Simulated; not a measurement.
# CaMg2SbAs (built on the sites of a database entry of CaMg2As2): relaxing the cell for a phonon run

Aim: bring CaMg2SbAs (built on the sites of a database entry of CaMg2As2) to small forces and stress, as phonons need.

Program: an electronic-structure code. Level of theory: DFT PBEsol, scalar-relativistic, plane waves, PAW. Results are calculated unless marked as measured.

The structure was built from a prototype and need not be the compound's stable phase.

## Step 1: The structure

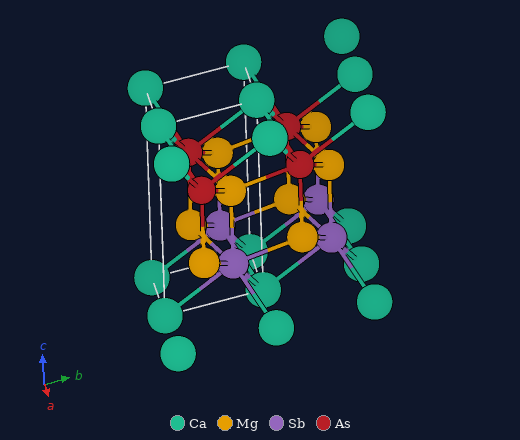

The starting structure, seen slightly off an axis (calcium teal, magnesium orange, antimony purple, arsenic red). 2×2×1 cells are drawn. Bonds to atoms that aren't drawn are left out. Some periodic images of atoms are drawn too.

## Step 2: Probe on a coarse mesh

A quick single point on a coarse mesh tells whether the cell has a gap and how far it is from rest, which sets the k mesh and smearing that follow.

Input file input.yaml:

```yaml
crystal:
  lattice:
    - [4.41829, 0.0, 0.0]
    - [-2.20914, 3.82635, 0.0]
    - [0.0, 0.0, 7.25861]
  atoms:
    - { symbol: Ca, position: [0.0, 0.0, 0.0] }
    - { symbol: Mg, position: [0.3333333333, 0.6666666667, 0.6342] }
    - { symbol: Mg, position: [0.6666666667, 0.3333333333, 0.3658] }
    - { symbol: Sb, position: [0.3333333333, 0.6666666667, 0.2507] }
    - { symbol: As, position: [0.6666666667, 0.3333333333, 0.7493] }
kpoints:
  mp_grid: { grid: [6, 6, 4] }
hamiltonian:
  xc: pbesol
scf:
  occupations: { method: gaussian, width: 0.1 }
output:
  forces: true
  stress: true
  eigenvalues: true
```

Started as:

```console
$ dft run input.yaml --threads 8 --pin off --max-ram 14336MiB --backend cpu --events-out ev --progress --plain --runs-dir out
```

Numbers of over 12 decimals in the logs are rounded to 6 here.

What it wrote:

```text
Engine: dft, x86_64-unknown-linux-gnu
Pseudopotentials: kind: paw
Pseudopotential: Ca, paw, valence charge 10, recommended cutoff 420 eV (normal), Ca.paw
Pseudopotential: Mg, paw, valence charge 10, recommended cutoff 420 eV (normal), Mg.paw
Pseudopotential: Sb, paw, valence charge 15, recommended cutoff 420 eV (normal), Sb.paw
[...]
k-point 0: bands = [... 26 lower, 6.4661, 7.5026, 7.5026, 7.6035, 9.0712, 10.0316, 10.1339, 10.4138, ... 1 higher]
  k-point 1: bands = [... 26 lower, 6.5710, 6.5710, 7.3095, 7.3095, 9.4645, 10.1083, 10.3251, 10.3251, ... 1 higher]
  k-point 2: bands = [... 26 lower, 6.7718, 6.7718, 7.0292, 7.0292, 9.5677, 10.1814, 10.2315, 10.2315, ... 1 higher]
  k-point 23: bands = [... 26 lower, 4.4824, 4.9302, 6.3515, 6.3712, 9.6733, 9.9639, 11.0624, 11.1248, ... 1 higher]
[key lines of the parts left out:]
SCF converged after 7 iterations
Free energy (F): -16842.869398 eV
Fermi energy:    8.077342 eV
P = ⅓ Tr σ = 2.3245 GPa (23.245 kbar)
```

The job ended after 4.8 s (8 threads of INTEL XEON PLATINUM 8581C at 2.30GHz (Emerald Rapids), shared host; peak memory 0.6 GiB).

Numbers from this step:

| Quantity | Value |
| --- | --- |
| pressure | 2.325 GPa |
| gap on the k-mesh | 0.9589 eV |
| volume per atom | 24.54 Å³ |
| direct gap on mesh | 1.468 eV |

The coarse mesh shows a gap of 0.96 eV and a pressure of 2.3 GPa.

## Step 3: Coarse relaxation

The start is far from rest, so a relaxation with loose tolerances brings it close first.

input.yaml: that of step 2 with these lines changed.

```diff
@@ -21 +21,6 @@
   eigenvalues: true
+relax:
+  adjacent_minimum: "off"
+  f_tol: 0.05
+  max_steps: 80
+  cell: { stress_tol: 0.5 }
```

What it wrote:

```text
[...]
Crystal: 5 atoms, lattice volume = 122.714 Å³
Basis set: ecut = 420 eV, 2407 PW (Γ), exchange–correlation on 60×60×100 points (8 copies of the dense FFT grid, shifted against one another)
Bands: 36, of which v1, the nominal top of the filled ones, is band 30 counted from 1 (29 counted from 0)
Symmetry: 6 space group operations
[...]
- [4.483420, -2.9293054372914227e-6, -3.6382589291053826e-18]
    - [-2.241707, 3.882757, 0]
    - [-5.9771353564270725e-18, -3.4508955000241028e-18, 7.244858]
  atoms:
    - { symbol: Ca, position: [1.8784037683288565e-18, 9.392018841644275e-19, -0.013378] }
    - { symbol: Mg, position: [0.333333, 0.666667, 0.642820] }
    - { symbol: Mg, position: [0.666667, 0.333333, 0.379309] }
    - { symbol: Sb, position: [0.333333, 0.666667, 0.239508] }
    - { symbol: As, position: [0.666667, 0.333333, 0.751741] }
[key lines of the parts left out:]
SCF converged after 4 iterations
Free energy (F): -16843.016669 eV
Fermi energy:    7.810069 eV
P = ⅓ Tr σ = 0.1485 GPa (1.485 kbar)
```

The job ended after 4.6 s (8 threads; peak memory 0.66 GiB).

Step by step:

```
step  energy less that of the first step (eV)  largest force component (eV/Å)  pressure (GPa)  volume (Å³)
   1                                   0.0000                          0.7393            2.32       122.71
   2                                  -0.0769                          0.5764           -1.06       128.70
   3                                  -0.1447                          0.1169           -0.13       126.62
   4                                  -0.1470                          0.0185            0.15       126.12
  5*                                  -0.1473                          0.0185            0.15       126.12
```

Relaxation steps marked * repeat the geometry before them on a plane-wave basis chosen anew for their cell, so energy and pressure can jump there.

The run keeps the 6 symmetry operations that it works with, so distortions that break them were not tested.

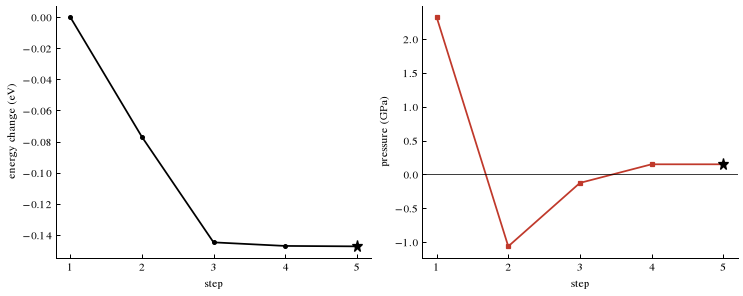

Energy and pressure along the relaxation. Stars mark steps on a basis chosen anew.

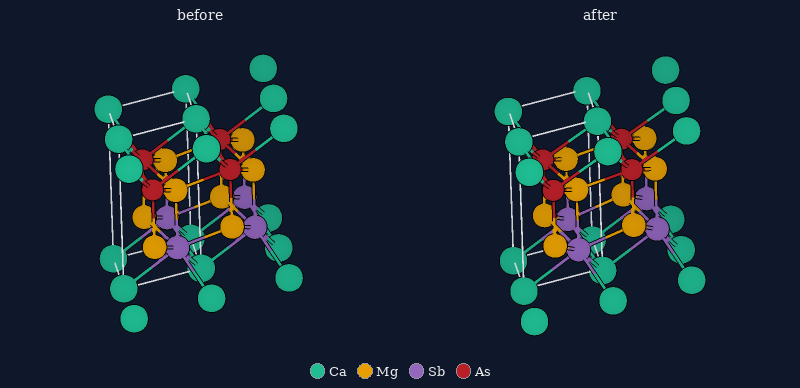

Before and after, at one scale. Bonds to atoms that aren't drawn are left out.

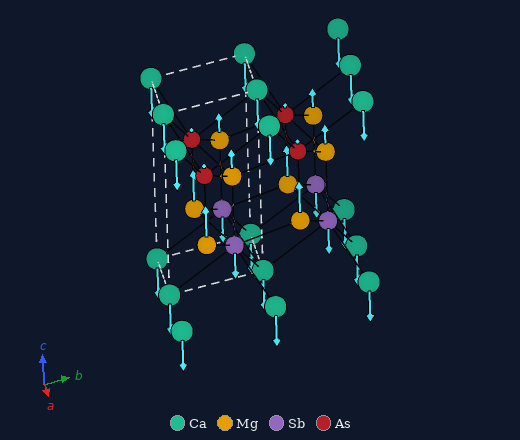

Displacements in the relaxation, exaggerated, measured against the changing cell; the longest in the cell stands for 0.10 Å. Bonds to atoms that aren't drawn are left out. 2×2×1 cells are drawn. Some periodic images of atoms are drawn too.

```
conventional cell, symmetrised  before  after  change
                         a (Å)   4.418  4.483  +1.5 %
                         b (Å)   4.418  4.483  +1.5 %
                         c (Å)   7.259  7.245  -0.2 %
              volume (Å³/atom)   24.54  25.22  +2.8 %
```

The atoms that moved most (Å, as changes of fractional coordinates times the final cell):

```
atom     dx     dy      dz  length
 Mg3  0.000  0.000   0.098   0.098
 Ca1  0.000  0.000  -0.097   0.097
 Sb4  0.000  0.000  -0.081   0.081
 Mg2  0.000  0.000   0.062   0.062
 As5  0.000  0.000   0.018   0.018
```

The relaxed structure:

```xyz
5
Lattice="4.4834 0.0000 0.0000 -2.2417 3.8828 0.0000 0.0000 0.0000 7.2449" Properties=species:S:1:pos:R:3 pbc="T T T"
Ca    0.0000    0.0000   -0.0969
Mg    0.0000    2.5885    4.6571
Mg    2.2417    1.2943    2.7480
Sb    0.0000    2.5885    1.7352
As    2.2417    1.2943    5.4463
```

This step gave:

- pressure: 0.1485 GPa
- gap on the k-mesh: 0.9353 eV
- volume per atom: 25.22 Å³
- direct gap on mesh: 1.047 eV

In this step the volume went from 24.54 to 25.22 Å³/atom.

## Step 4: Bringing the structure to rest

The cell and atoms are relaxed, since residual forces and stress would shift the frequencies.

Input file input.yaml:

```yaml
crystal:
  lattice:
    - [4.4834199534, -2.9293e-06, 0.0]
    - [-2.2417074399, 3.8827570401, 0.0]
    - [0.0, 0.0, 7.2448584139]
  atoms:
    - { symbol: Ca, position: [0.0, 0.0, -0.013378311] }
    - { symbol: Mg, position: [0.3333333333, 0.6666666667, 0.6428203695] }
    - { symbol: Mg, position: [0.6666666667, 0.3333333333, 0.3793091978] }
    - { symbol: Sb, position: [0.3333333333, 0.6666666667, 0.2395077518] }
    - { symbol: As, position: [0.6666666667, 0.3333333333, 0.751740992] }
kpoints:
  mp_grid: { grid: [6, 6, 4] }
hamiltonian:
  xc: pbesol
scf:
  occupations: { method: gaussian, width: 0.02 }
output:
  forces: true
  stress: true
  eigenvalues: true
  write_density: true
  write_potential: true
  elf: true
  volumetric_format: npy
relax:
  adjacent_minimum: "off"
  f_tol: 0.005
  max_steps: 80
  cell: { stress_tol: 0.05 }
```

What it wrote:

```text
[...]
Crystal: 5 atoms, lattice volume = 126.119 Å³
Basis set: ecut = 420 eV, 2503 PW (Γ), exchange–correlation on 60×60×100 points (8 copies of the dense FFT grid, shifted against one another)
Bands: 36, of which v1, the nominal top of the filled ones, is band 30 counted from 1 (29 counted from 0)
[... 1 set-up line as in the run before ...]
[...]
k-points: 24 of 144 (time reversal used)
[...]
SCF iter   1: F=—  HF=-16843.023471 eV  |F-HF|=—  |Δ(HF+E_count)|=         —  Δρ=3.28e-3  dr2=2.25e-2  ethr=1.77e-3  ⟨swp⟩=9.3  Hψ=4464  notcnv=0
[...]
SCF iter   8: F=-16843.016669 eV  HF=-16843.016669 eV  |F-HF|=4.31e-9  |Δ(HF+E_count)|=   7.69e-8  Δρ=2.27e-6  dr2=1.51e-8  ethr=1.67e-10  ⟨swp⟩=13.2  Hψ=5890  notcnv=0
SCF 1 converged in 8 iterations: F = -16843.016669 eV  dr2 = 1.51e-8
[...]
relax step   1: F+E_penalty+E_count = -16843.01666887 eV  Δ(F+E_penalty+E_count) = +0.000e0 eV  max|allowed force component| = 1.848e-2 eV/Å  Δτ_max = 0.0000 Å  P = +0.149 GPa  Ω = 126.119 Å³  (8 SCF iters, dr2 threshold 1.00e-7 eV, accepted)
Crystal: 5 atoms, lattice volume = 126.600 Å³
[...]
SCF iter   5: F=-16843.016772 eV  HF=-16843.016772 eV  |F-HF|=1.39e-8  |Δ(HF+E_count)|=   1.11e-8  Δρ=3.37e-6  dr2=2.42e-8  ethr=9.59e-11  ⟨swp⟩=9.1  Hψ=5772  notcnv=0
SCF 2 converged in 5 iterations: F = -16843.016772 eV  dr2 = 2.42e-8
relax step   2: F+E_penalty+E_count = -16843.01677219 eV  Δ(F+E_penalty+E_count) = -1.033e-4 eV  max|allowed force component| = 1.704e-2 eV/Å  Δτ_max = 0.0055 Å  P = -0.065 GPa  Ω = 126.600 Å³  energy of the carried Pulay correction = -3.864e-5 eV  (5 SCF iters, dr2 threshold 5.75e-8 eV, accepted)
Crystal: 5 atoms, lattice volume = 126.464 Å³
[...]
SCF iter   5: F=-16843.016860 eV  HF=-16843.016860 eV  |F-HF|=2.37e-9  |Δ(HF+E_count)|=   2.11e-9  Δρ=1.03e-6  dr2=2.47e-9  ethr=3.02e-11  ⟨swp⟩=7.5  Hψ=4904  notcnv=0
SCF 3 converged in 5 iterations: F = -16843.016860 eV  dr2 = 2.47e-9
relax step   3: F+E_penalty+E_count = -16843.01685961 eV  Δ(F+E_penalty+E_count) = -8.743e-5 eV  max|allowed force component| = 1.894e-3 eV/Å  Δτ_max = 0.0029 Å  P = +0.000 GPa  Ω = 126.464 Å³  energy of the carried Pulay correction = -2.777e-5 eV  (5 SCF iters, dr2 threshold 1.81e-8 eV, accepted)
Basis set: ecut = 420 eV, 2503 PW (Γ), exchange–correlation on 64×64×100 points (8 copies of the dense FFT grid, shifted against one another)
[...]
SCF iter   5: F=-16843.016884 eV  HF=-16843.016884 eV  |F-HF|=3.64e-11  |Δ(HF+E_count)|=  7.28e-12  Δρ=1.59e-7  dr2=3.09e-11  ethr=1.00e-12  ⟨swp⟩=6.0  Hψ=4119  notcnv=0
SCF 4 converged in 5 iterations: F = -16843.016884 eV  dr2 = 3.09e-11
relax step   4: F+E_penalty+E_count = -16843.01688363 eV  Δ(F+E_penalty+E_count) = -2.402e-5 eV  max|allowed force component| = 1.888e-3 eV/Å  Δτ_max = 0.0000 Å  P = +0.000 GPa  Ω = 126.464 Å³  stress off target by 1.60e-3 GPa  SCF on the basis re-selected at this cell (its energy is not comparable with the rows above)  (5 SCF iters)
[...]
SCF converged after 5 iterations
Free energy (F): -16843.016884 eV
[...]
Internal energy: -16843.016884 eV  (E = F + TS)
E sigma→0 (E₀):  -16843.016884 eV
Fermi energy:    7.782368 eV
[...]
--- Forces (eV/Å), atoms counted from 1 ---
  atom   1  Ca    -0.00000000    -0.00000000    -0.00188846
  atom   2  Mg     0.00000000     0.00000000    -0.00058944
  atom   3  Mg    -0.00000000    -0.00000000     0.00063320
  atom   4  Sb     0.00000000     0.00000000     0.00028994
  atom   5  As    -0.00000000    -0.00000000     0.00155413
  max |Σ_I F_I| component: 6.25e-7 eV/Å
--- Stress (GPa, compression-positive) ---
       -0.000177      -0.000000       0.000000
       -0.000000      -0.000177      -0.000000
        0.000000      -0.000000       0.001603
  P = ⅓ Tr σ = 0.0004 GPa (0.004 kbar)
--- Band table (eV; the first three rows and the last of 24) ---
  k-point 0: bands = [... 26 lower, 5.9813, 7.3100, 7.3100, 7.3152, 8.3485, 9.7133, 9.8822, 10.0529, ... 2 higher]
  k-point 1: bands = [... 26 lower, 6.0513, 6.1588, 7.1497, 7.1497, 8.8174, 9.8292, 9.9648, 9.9648, ... 2 higher]
  k-point 2: bands = [... 26 lower, 6.1410, 6.1410, 6.9789, 6.9789, 8.9735, 9.8695, 9.8695, 9.8720, ... 2 higher]
  k-point 23: bands = [... 26 lower, 4.3164, 4.6619, 6.0294, 6.1853, 9.5106, 9.5172, 10.5246, 10.8771, ... 2 higher]
--- Relaxed structure (3 steps of the walk, 3 accepted, 1 SCFs on fresh bases) ---
[...]
cell:  # Å, volume = 126.4642 Å³
    - [4.488646, -2.9326869496205786e-6, 2.2582404469935467e-19]
    - [-2.244321, 3.887283, 0]
    - [3.6491425395365535e-19, 2.1068334275127054e-19, 7.247799]
  atoms:
    - { symbol: Ca, position: [0, 0, -0.013287] }
    - { symbol: Mg, position: [0.333333, 0.666667, 0.643178] }
    - { symbol: Mg, position: [0.666667, 0.333333, 0.378923] }
    - { symbol: Sb, position: [0.333333, 0.666667, 0.239252] }
    - { symbol: As, position: [0.666667, 0.333333, 0.751934] }
```

Elapsed: 3.9 s, on 8 threads; peak memory 0.67 GiB.

Step by step:

```
step  energy less that of the first step (eV)  largest force component (eV/Å)  pressure (GPa)  volume (Å³)
   1                                   0.0000                          0.0185            0.15       126.12
   2                                  -0.0001                          0.0170           -0.07       126.60
   3                                  -0.0002                          0.0019            0.00       126.46
  4*                                  -0.0002                          0.0019            0.00       126.46
```

Relaxation steps marked * repeat the geometry before them on a plane-wave basis chosen anew for their cell, so energy and pressure can jump there.

Forces are held to the 6 operations that the run works with; a distortion that breaks them can't arise in this run.

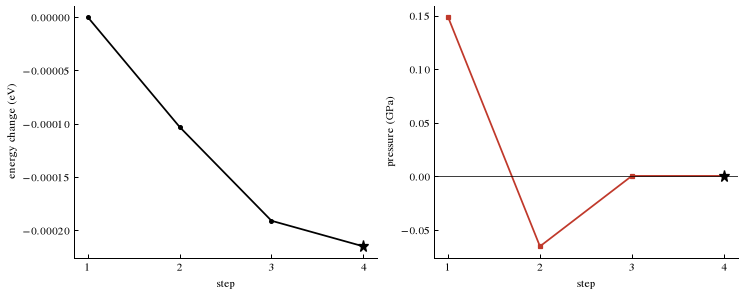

Energy and pressure along the relaxation. Stars mark steps on a basis chosen anew.

```
conventional cell, symmetrised  before  after  change
                         a (Å)   4.483  4.489  +0.1 %
                         b (Å)   4.483  4.489  +0.1 %
                         c (Å)   7.245  7.248  +0.0 %
              volume (Å³/atom)   25.22  25.29  +0.3 %
```

Final coordinates:

```cif
data_structure
_symmetry_space_group_name_H-M 'P 1'
_symmetry_Int_Tables_number 1
_cell_length_a 4.4886
_cell_length_b 4.4886
_cell_length_c 7.2478
_cell_angle_alpha 90.000
_cell_angle_beta 90.000
_cell_angle_gamma 120.000
_cell_volume 126.46
loop_
_atom_site_label
_atom_site_type_symbol
_atom_site_fract_x
_atom_site_fract_y
_atom_site_fract_z
_atom_site_occupancy
Ca1 Ca 0.00000 0.00000 0.98671 1
Mg2 Mg 0.33333 0.66667 0.64318 1
Mg3 Mg 0.66667 0.33333 0.37892 1
Sb4 Sb 0.33333 0.66667 0.23925 1
As5 As 0.66667 0.33333 0.75193 1
```

Numbers from this step:

```
pressure           : 4.16e-4 GPa
gap on the k-mesh  : 0.9348 eV
volume per atom    : 25.29 Å³
direct gap on mesh : 1.033 eV
```

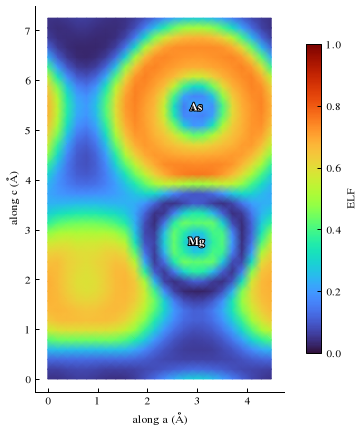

ELF in the ac plane at fractional y = 0.333, with atoms of Mg and As within 0.2 Å of it. It is the smooth field of the valence electrons, not physical close to the nuclei.

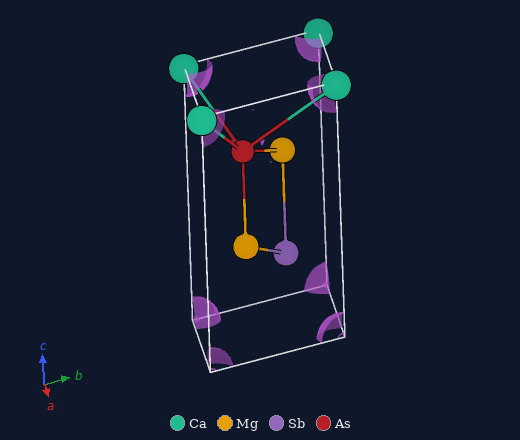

Surface of ELF = 0.79. Bonds to atoms that aren't drawn are left out.

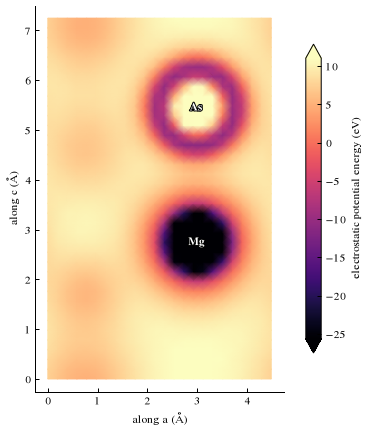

Electrostatic potential energy in the ac plane at fractional y = 0.333, with atoms of Mg and As within 0.2 Å of it. With pseudopotentials it is smooth inside the atoms' cores, unlike the true potential.

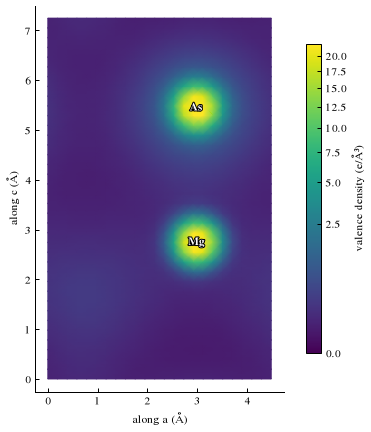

Valence density in the ac plane at fractional y = 0.333, with atoms of Mg and As within 0.2 Å of it. It is the smooth field of the valence electrons, not physical close to the nuclei. The colour scale is stretched toward low values.

In this step the volume went from 25.22 to 25.29 Å³/atom.

## Step 5: Tight relaxation

Phonons need a cell at rest on their own settings, so the relaxation is repeated with tight tolerances on forces and stress on the k mesh and occupations of the first response run.

Input file input.yaml:

```yaml
crystal:
  lattice:
    - [4.4886464812, -2.9327e-06, 0.0]
    - [-2.2443207008, 3.8872833477, 0.0]
    - [0.0, 0.0, 7.247798752]
  atoms:
    - { symbol: Ca, position: [0.0, 0.0, -0.0132870449] }
    - { symbol: Mg, position: [0.3333333333, 0.6666666667, 0.6431778862] }
    - { symbol: Mg, position: [0.6666666667, 0.3333333333, 0.3789233321] }
    - { symbol: Sb, position: [0.3333333333, 0.6666666667, 0.2392515665] }
    - { symbol: As, position: [0.6666666667, 0.3333333333, 0.7519342602] }
kpoints:
  mp_grid: { grid: [6, 6, 4] }
hamiltonian:
  xc: pbesol
scf:
  occupations: { method: fixed }
output:
  forces: true
  stress: true
  eigenvalues: true
relax:
  adjacent_minimum: "off"
  f_tol: 0.001
  max_steps: 60
  cell: { stress_tol: 0.01 }
```

What it wrote:

```text
[...]
Crystal: 5 atoms, lattice volume = 126.464 Å³
Basis set: ecut = 420 eV, 2503 PW (Γ), exchange–correlation on 64×64×100 points (8 copies of the dense FFT grid, shifted against one another)
Bands: 36, of which v1, the nominal top of the filled ones, is band 30 counted from 1 (29 counted from 0)
[... 1 set-up line as in the run before ...]
[...]
k-points: 24 of 144 (time reversal used)
[...]
cell:  # Å, volume = 126.4633 Å³
    - [4.488582, -2.9326621107538567e-6, 0]
    - [-2.244288, 3.887228, 0]
    - [0, 0, 7.247956]
  atoms:
    - { symbol: Ca, position: [0, 0, -0.013335] }
    - { symbol: Mg, position: [0.333333, 0.666667, 0.643147] }
    - { symbol: Mg, position: [0.666667, 0.333333, 0.378951] }
    - { symbol: Sb, position: [0.333333, 0.666667, 0.239260] }
    - { symbol: As, position: [0.666667, 0.333333, 0.751977] }
[key lines of the parts left out:]
SCF converged after 5 iterations
Free energy (F): -16843.016883 eV
Fermi energy:    7.314931 eV
P = ⅓ Tr σ = -0.0000 GPa (-0.000 kbar)
```

Elapsed: 3.8 s, on 8 threads; peak memory 0.67 GiB.

Little changed from the start: no atom moved by 0.005 Å and no cell edge by 0.1 %.

Numbers from this step:

```yaml
pressure: -3.16e-5 GPa
gap_on_the_k_mesh: 0.9353 eV
direct_gap_on_mesh: 1.034 eV
```

The largest force component left is 0.078 meV/Å and the pressure is 0.000 GPa, within the tolerances set. The cell now holds 25.29 Å³/atom.

## Step 6: Results

- space group after relaxation (within 0.01 Å): P3m1
- lattice constant a: 4.489 Å
- lattice constant b: 4.489 Å
- lattice constant c: 7.248 Å
- volume per atom: 25.3 Å³
- gap on the k-mesh: 0.935 eV

In words: The largest force component left is 0.078 meV/Å and the pressure is 0.000 GPa, within the tolerances set. The cell now holds 25.29 Å³/atom. The relaxation keeps the symmetry of its start, so it says nothing on stability against lower symmetry. Spin-orbit coupling is left out, which can matter for the heavy elements here. The starting cell was built on a prototype and not taken from a measurement, so the phase need not exist.

[Logs are printed without paths, hosts, clocks, repeated set-up lines and the standing remarks that a program may print on its own settings, such as how far it seeks lower states.]

[Hosts, paths, dates, database ids (printed as entryN), source tags and the programs' standing remarks are cut or masked in the printed files.]
